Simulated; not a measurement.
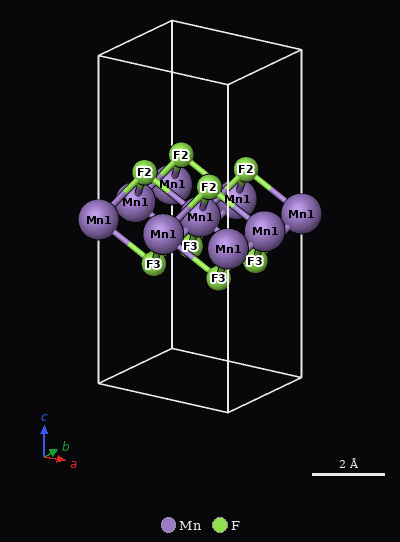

*The structure as given in the input (ball-and-stick view of the 2 × 2 repeat of the cell, with the vacuum cut short, seen slightly off an axis; atoms are numbered from 1 in the order of the input). An atom can appear more than once, as a periodic image.*

# MnF2: geometry relaxation (part 1 of 2)

- system: MnF2 (slab, 3 atoms in the cell)
- method: DFT PBE+D3(BJ), scalar-relativistic, plane waves, PAW, spin-polarised

It belongs to a series of runs on one base structure; here: clean surface, atoms relaxed. Figures and captions count atoms from 1; the log counts them from 0 in places.

### Input file
```yaml
crystal:
  lattice:
    - [2.8606091424, 0.0, 0.0]
    - [-1.4303045712, 2.4773601876, 0.0]
    - [0.0, 0.0, 19.2855649933]
  atoms:
    - { symbol: Mn, position: [0.0, 0.0, 0.5000000025], spin: 0.98 }
    - { symbol: F, position: [0.3333333333, 0.6666666667, 0.5592558474] }
    - { symbol: F, position: [0.6666666667, 0.3333333333, 0.4407441526] }
basis:
  ecutwfc: 600.0
  fft_grid_basis: typed
kpoints:
  mp_grid: { grid: [12, 12, 1] }
hamiltonian:
  xc: pbe
  dispersion: d3bj
  pseudopotentials: { kind: paw }
scf:
  occupations: { method: gaussian, width: 0.05 }
output:
  forces: true
  eigenvalues: true
  populations: true
efield:
  axis: 3
  dipole_correction: true
  ramp_width: 0.04
magnetization:
  spin_polarized: true
relax:
  adjacent_minimum: "off"
  f_tol: 0.04
  max_steps: 40
```

Machine: 1 thread of Arm Neoverse N1, 98 GiB of memory available, shared host.

Launched with:
```bash
dft run input.yaml --threads 1 --pin off --max-ram 2211MiB --backend cpu --events-out ev --progress --plain --runs-dir out
```

### What the program printed
```
Engine: dft, aarch64-unknown-linux-gnu
Pseudopotentials: kind: paw
Pseudopotential: Mn, paw, valence charge 15, recommended cutoff 420 eV (normal), Mn.paw
Pseudopotential: F, paw, valence charge 7, recommended cutoff 420 eV (normal), F.paw
Functional definition: PBE
  parameter kappa = 0.804
  parameter beta = 0.06672455060314922
  exchange = pbe_x(kappa = kappa, mu = beta*pi^2/3)
  correlation = pbe_c(beta = beta)
Crystal: 3 atoms, lattice volume = 136.672 Å³
Basis set: ecut = 600 eV, 4565 PW (Γ), exchange–correlation on 48×48×320 points (8 copies of the dense FFT grid, shifted against one another)
Bands: 19, of which v1, the nominal top of the filled ones, is band 15 counted from 1 (14 counted from 0)
Symmetry: 6 space group operations
k-points: 19 of 144 (time reversal used)
Non-local potential: Mn, projectors of the file, l = 0: 3, l = 1: 2, l = 2: 3, l = 3: 1
Non-local potential: F, projectors of the file, l = 0: 2, l = 1: 2, l = 2: 1
PAW form: soft (Blöchl's): semilocal exchange-correlation on the pseudo side does not see the compensation charge
PAW one-centre angular grid: Mn, 590 points (default); XC on 64 Gauss nodes
PAW one-centre angular grid: F, 110 points (default); XC on 64 Gauss nodes
Initial density: superposition of atomic densities (neutral atoms: chi_scale 0, normalization atom)
Starting moments: Σ|m| = 0.98 μB on 1 of 3 sites
Initial wavefunctions: pseudopotential atomic-orbital guess
Functional: x = pbe(κ = 0.804, μ = 0.2195149727645171), c = pbe(β = 0.06672455060314922)
SCF iter   1: F=—  HF=-5513.681536 eV  |F-HF|=—  |Δ(HF+E_count)|=         —  Δρ=3.87e-2 (↑3.87e-2 ↓3.04e-2)  dr2=2.54e0  dr2_m=1.71e-1  M=1.188 μB ∫|m|=1.188 μB  β_m=1.00  ethr=3.10e-3  p=0.000 e·Å  D=4.48e-14 V/Å  ΔV_dip=-0.00 eV  dr2_dipole=6.31e-10  V_vac-E_F(+/−)=4.95/4.95 eV  ⟨swp⟩=7.2  Hψ=3959  notcnv=0
Mixer restart at iter 1: flushing history
efield: sawtooth ramp at fractional position 0.9800 (placed from the atoms, in the widest stretch of the axis that holds none; the zero of the levels goes with the place), width 0.0400; the density the first Hamiltonian is built on has a dipole p = 0.000 e·Å; the dipole correction subtracts the counter field D = 4.48e-14 V/Å, which shifts the + side's vacuum level by -0.00 eV against the − side's; the planar-averaged density in the ramp window peaks in size at 4.8e-8 e/Å³
preconditioner: auto → LDOS  [metal: Δε(μ)=0.016 eV  Ē_g=9.663 eV  σ=0.050 eV  W_gap=0.18  n_scr=12 (ndim 8)  ℏωp=13.1 eV  f_vac=0.738  D(μ)=4.78/eV (n_scr^D=14)]
spin=Collinear: LDOS preconditioning applied to the charge; magnetization (m = ρ↑ − ρ↓) channel mixes plain (no charge-response kernel on spin).
SCF iter   2: F=—  HF=-5514.274518 eV  |F-HF|=—  |Δ(HF+E_count)|=   5.93e-1  Δρ=2.21e-2 (↑2.21e-2 ↓2.19e-2)  dr2=1.29e0  dr2_m=7.83e-3  M=1.243 μB ∫|m|=1.246 μB  β_m=0.44  ethr=3.10e-3  p=-0.000 e·Å  D=-2.79e-6 V/Å  ΔV_dip=0.00 eV  dr2_dipole=2.21e-11  V_vac-E_F(+/−)=4.54/4.54 eV  ⟨swp⟩=3.1  Hψ=1703  notcnv=0  defer=13
density mixer auto → msr1: a metal under ldos (density of states about μ 3.20 of a free-electron gas's, 12 screened modes)
SCF iter   3: F=—  HF=-5514.693413 eV  |F-HF|=—  |Δ(HF+E_count)|=   4.19e-1  Δρ=1.10e-2 (↑1.10e-2 ↓9.55e-3)  dr2=3.46e-1  dr2_m=3.18e-2  M=1.270 μB ∫|m|=1.281 μB  β_m=0.69  ethr=3.10e-3  p=0.000 e·Å  D=2.22e-6 V/Å  ΔV_dip=-0.00 eV  dr2_dipole=4.37e-10  V_vac-E_F(+/−)=4.24/4.24 eV  ⟨swp⟩=3.1  Hψ=1290  notcnv=0  defer=14
SCF iter   4: F=—  HF=-5514.676263 eV  |F-HF|=—  |Δ(HF+E_count)|=   1.71e-2  Δρ=2.65e-3 (↑2.29e-3 ↓2.65e-3)  dr2=1.95e-2  dr2_m=8.66e-4  M=1.262 μB ∫|m|=1.275 μB  β_m=0.69  ethr=1.19e-3  p=0.000 e·Å  D=4.31e-6 V/Å  ΔV_dip=-0.00 eV  dr2_dipole=1.09e-10  V_vac-E_F(+/−)=4.40/4.40 eV  ⟨swp⟩=2.8  Hψ=1256  notcnv=0  defer=14
SCF iter   5: F=—  HF=-5518.446828 eV  |F-HF|=—  |Δ(HF+E_count)|=         —  Δρ=1.16e-1 (↑1.16e-1 ↓1.04e-1)  dr2=7.00e-1  dr2_m=1.45e1  M=5.000 μB ∫|m|=5.000 μB  β_m=1.00  ethr=6.72e-5  p=0.000 e·Å  D=1.81e-6 V/Å  ΔV_dip=-0.00 eV  dr2_dipole=2.03e-11  V_vac-E_F(+/−)=6.16/6.16 eV  ⟨swp⟩=2.9  Hψ=1743  notcnv=0  defer=14  κ⁻¹=1.4e-3(r=3)
SCF iter   6: F=—  HF=-5518.234398 eV  |F-HF|=—  |Δ(HF+E_count)|=   2.12e-1  Δρ=4.31e-2 (↑4.31e-2 ↓3.42e-2)  dr2=6.53e0  dr2_m=1.15e-1  M=5.000 μB ∫|m|=5.001 μB  β_m=0.69  ethr=1.72e-4  p=0.000 e·Å  D=4.15e-5 V/Å  ΔV_dip=-0.00 eV  dr2_dipole=8.00e-11  V_vac-E_F(+/−)=8.33/8.33 eV  ⟨swp⟩=7.2  Hψ=2864  notcnv=0  defer=14
SCF iter   7: F=—  HF=-5515.843319 eV  |F-HF|=—  |Δ(HF+E_count)|=    2.39e0  Δρ=1.79e-2 (↑1.79e-2 ↓1.53e-2)  dr2=1.42e-1  dr2_m=2.89e-1  M=5.000 μB ∫|m|=5.001 μB  β_m=0.68  ethr=1.72e-4  p=0.000 e·Å  D=1.43e-5 V/Å  ΔV_dip=-0.00 eV  dr2_dipole=8.22e-10  V_vac-E_F(+/−)=4.39/4.39 eV  ⟨swp⟩=4.8  Hψ=2633  notcnv=0  defer=34
SCF iter   8: F=—  HF=-5515.936382 eV  |F-HF|=—  |Δ(HF+E_count)|=         —  Δρ=4.83e-3 (↑4.83e-3 ↓3.00e-3)  dr2=2.49e-2  dr2_m=1.13e-2  M=5.000 μB ∫|m|=5.001 μB  β_m=0.68  ethr=1.72e-4  p=-0.000 e·Å  D=-4.99e-6 V/Å  ΔV_dip=0.00 eV  dr2_dipole=4.50e-11  V_vac-E_F(+/−)=4.68/4.68 eV  ⟨swp⟩=3.0  Hψ=1698  notcnv=0  defer=34
SCF iter   9: F=—  HF=-5515.929168 eV  |F-HF|=—  |Δ(HF+E_count)|=   7.21e-3  Δρ=1.49e-3 (↑7.28e-4 ↓1.49e-3)  dr2=3.48e-3  dr2_m=8.16e-4  M=5.000 μB ∫|m|=5.001 μB  β_m=0.77  ethr=8.59e-5  p=0.000 e·Å  D=6.53e-7 V/Å  ΔV_dip=-0.00 eV  dr2_dipole=4.78e-12  V_vac-E_F(+/−)=4.89/4.89 eV  ⟨swp⟩=2.5  Hψ=1579  notcnv=0  defer=34
SCF iter  10: F=—  HF=-5515.928813 eV  |F-HF|=—  |Δ(HF+E_count)|=   3.55e-4  Δρ=3.85e-4 (↑2.08e-4 ↓3.85e-4)  dr2=9.80e-5  dr2_m=1.01e-4  M=5.000 μB ∫|m|=5.000 μB  β_m=0.89  ethr=1.20e-5  p=-0.000 e·Å  D=-9.22e-7 V/Å  ΔV_dip=0.00 eV  dr2_dipole=9.41e-13  V_vac-E_F(+/−)=4.98/4.98 eV  ⟨swp⟩=2.9  Hψ=1521  notcnv=0  defer=34
SCF iter  11: F=—  HF=-5515.928862 eV  |F-HF|=—  |Δ(HF+E_count)|=   4.96e-5  Δρ=5.42e-5 (↑3.98e-5 ↓5.42e-5)  dr2=1.01e-5  dr2_m=5.85e-7  M=5.000 μB ∫|m|=5.000 μB  β_m=0.80  ethr=3.38e-7  p=0.000 e·Å  D=2.28e-6 V/Å  ΔV_dip=-0.00 eV  dr2_dipole=5.15e-12  V_vac-E_F(+/−)=5.00/5.00 eV  ⟨swp⟩=2.6  Hψ=1408  notcnv=0  defer=34
SCF iter  12: F=-5515.928862 eV  HF=-5515.928865 eV  |F-HF|=2.73e-6  |Δ(HF+E_count)|=   2.57e-6  Δρ=3.36e-5 (↑1.80e-5 ↓3.36e-5)  dr2=3.06e-6  dr2_m=2.88e-7  M=5.000 μB ∫|m|=5.000 μB  ethr=3.47e-8  p=-0.000 e·Å  D=-1.37e-6 V/Å  ΔV_dip=0.00 eV  dr2_dipole=4.21e-13  V_vac-E_F(+/−)=4.99/4.99 eV  ⟨swp⟩=8.4  Hψ=3986  notcnv=0
SCF 1 converged in 12 iterations: F = -5515.928862 eV  dr2 = 3.06e-6
  greatest PAW one-centre occupation: 1.007 electrons in one spin orbital (limit 2), on the Mn atom at site 0 (counted from 0), in its partial waves of l = 1
relax step   1: F+E_penalty+E_count = -5515.92886203 eV  Δ(F+E_penalty+E_count) = +0.000e0 eV  max|allowed force component| = 1.353e0 eV/Å  Δτ_max = 0.0000 Å  (12 SCF iters, dr2 threshold 4.00e-5 eV, accepted)
Initial density: handed on by an earlier stage of this run
Starting moments: Σ|m| = 0.98 μB on 1 of 3 sites; this step starts from the density that it was given
Initial wavefunctions: those handed on with the density
iter 1 solved again at ethr=9.48e-5 eV; its pass at ethr=3.10e-3 eV (dr2=2.75e-2 eV) is discarded
SCF iter   1: F=—  HF=-5516.036140 eV  |F-HF|=—  |Δ(HF+E_count)|=         —  Δρ=2.98e-3 (↑2.98e-3 ↓2.03e-3)  dr2=2.76e-2  dr2_m=2.59e-3  M=5.000 μB ∫|m|=5.001 μB  β_m=1.00  ethr=9.48e-5  p=-0.000 e·Å  D=-1.37e-6 V/Å  ΔV_dip=0.00 eV  dr2_dipole=1.86e-12  V_vac-E_F(+/−)=5.26/5.26 eV  ⟨swp⟩=1.8  Hψ=3153  notcnv=0  defer=33
efield: sawtooth ramp at fractional position 0.9800 (handed on by an earlier solve), width 0.0400; the density the first Hamiltonian is built on has a dipole p = -0.000 e·Å; the dipole correction subtracts the counter field D = -1.37e-6 V/Å, which shifts the + side's vacuum level by +0.00 eV against the − side's; the planar-averaged density in the ramp window peaks in size at 1.3e-7 e/Å³
preconditioner: auto → none  [insulator: Δε(μ)=1.027 eV  Ē_g=13.406 eV  σ=0.050 eV  W_gap=1.00  n_scr=12 (ndim 8)  ℏωp=14.6 eV  f_vac=0.749  D(μ)=0.00/eV (n_scr^D=0)  ε∞_Penn≈2.2]
SCF iter   2: F=—  HF=-5516.034398 eV  |F-HF|=—  |Δ(HF+E_count)|=   1.74e-3  Δρ=1.20e-3 (↑1.20e-3 ↓1.12e-3)  dr2=4.73e-3  dr2_m=9.84e-5  M=5.000 μB ∫|m|=5.001 μB  β_m=1.00  ethr=9.48e-5  p=-0.000 e·Å  D=-7.08e-7 V/Å  ΔV_dip=0.00 eV  dr2_dipole=1.16e-12  V_vac-E_F(+/−)=5.47/5.47 eV  ⟨swp⟩=2.5  Hψ=1210  notcnv=0  defer=33  κ⁻¹=1.0e0(r=1)
density mixer auto → broyden: gapped, with few screened modes (density of states about μ 0.54 of a free-electron gas's, 12 screened modes)
SCF iter   3: F=—  HF=-5516.036514 eV  |F-HF|=—  |Δ(HF+E_count)|=   2.12e-3  Δρ=4.89e-4 (↑4.25e-4 ↓4.89e-4)  dr2=3.24e-4  dr2_m=1.05e-5  M=5.000 μB ∫|m|=5.001 μB  β_m=1.00  ethr=1.63e-5  p=0.000 e·Å  D=5.99e-8 V/Å  ΔV_dip=-0.00 eV  dr2_dipole=1.81e-15  V_vac-E_F(+/−)=5.55/5.55 eV  ⟨swp⟩=2.0  Hψ=1111  notcnv=0  defer=33  κ⁻¹=6.1e-2(r=2)
SCF iter   4: F=—  HF=-5516.037638 eV  |F-HF|=—  |Δ(HF+E_count)|=   1.12e-3  Δρ=2.09e-4 (↑2.05e-4 ↓2.09e-4)  dr2=5.34e-5  dr2_m=1.21e-6  M=5.000 μB ∫|m|=5.001 μB  β_m=1.00  ethr=1.12e-6  p=0.000 e·Å  D=1.31e-7 V/Å  ΔV_dip=-0.00 eV  dr2_dipole=2.77e-15  V_vac-E_F(+/−)=5.53/5.53 eV  ⟨swp⟩=2.0  Hψ=1092  notcnv=0  defer=33  κ⁻¹=4.1e-3(r=3)
SCF iter   5: F=—  HF=-5516.038072 eV  |F-HF|=—  |Δ(HF+E_count)|=   4.35e-4  Δρ=1.05e-4 (↑1.05e-4 ↓1.05e-4)  dr2=1.65e-5  dr2_m=8.30e-8  M=5.000 μB ∫|m|=5.001 μB  β_m=1.00  ethr=1.84e-7  p=0.000 e·Å  D=1.77e-7 V/Å  ΔV_dip=-0.00 eV  dr2_dipole=4.02e-15  V_vac-E_F(+/−)=5.52/5.52 eV  ⟨swp⟩=2.3  Hψ=1139  notcnv=0  defer=33  κ⁻¹=3.4e-4(r=4)
SCF iter   6: F=—  HF=-5516.038268 eV  |F-HF|=—  |Δ(HF+E_count)|=   1.96e-4  Δρ=2.22e-5 (↑2.02e-5 ↓2.22e-5)  dr2=1.29e-6  dr2_m=1.30e-8  M=5.000 μB ∫|m|=5.001 μB  β_m=1.00  ethr=5.71e-8  p=0.000 e·Å  D=1.12e-7 V/Å  ΔV_dip=-0.00 eV  dr2_dipole=1.54e-15  V_vac-E_F(+/−)=5.50/5.50 eV  ⟨swp⟩=2.3  Hψ=1093  notcnv=0  defer=33  κ⁻¹=3.8e-5(r=5)
SCF iter   7: F=-5516.038277 eV  HF=-5516.038277 eV  |F-HF|=1.60e-8  |Δ(HF+E_count)|=   8.46e-6  Δρ=8.99e-6 (↑8.99e-6 ↓8.30e-6)  dr2=2.46e-7  dr2_m=4.44e-9  M=5.000 μB ∫|m|=5.001 μB  ethr=4.46e-9  p=0.000 e·Å  D=1.38e-7 V/Å  ΔV_dip=-0.00 eV  dr2_dipole=3.54e-16  V_vac-E_F(+/−)=5.49/5.49 eV  ⟨swp⟩=6.7  Hψ=3161  notcnv=0
SCF 2 converged in 7 iterations: F = -5516.038277 eV  dr2 = 2.46e-7
  greatest PAW one-centre occupation: 1.006 electrons in one spin orbital (limit 2), on the Mn atom at site 0 (counted from 0), in its partial waves of l = 1
relax step   2: F+E_penalty+E_count = -5516.03827664 eV  Δ(F+E_penalty+E_count) = -1.094e-1 eV  max|allowed force component| = 6.426e-1 eV/Å  Δτ_max = 0.0550 Å  (7 SCF iters, dr2 threshold 1.00e-4 eV, accepted)
```

The PBE+D3(BJ) relaxation behind this (3 atoms in its input) took 2 min on one thread of Arm Neoverse N1. The machine was shared with other jobs. The program was a development build.
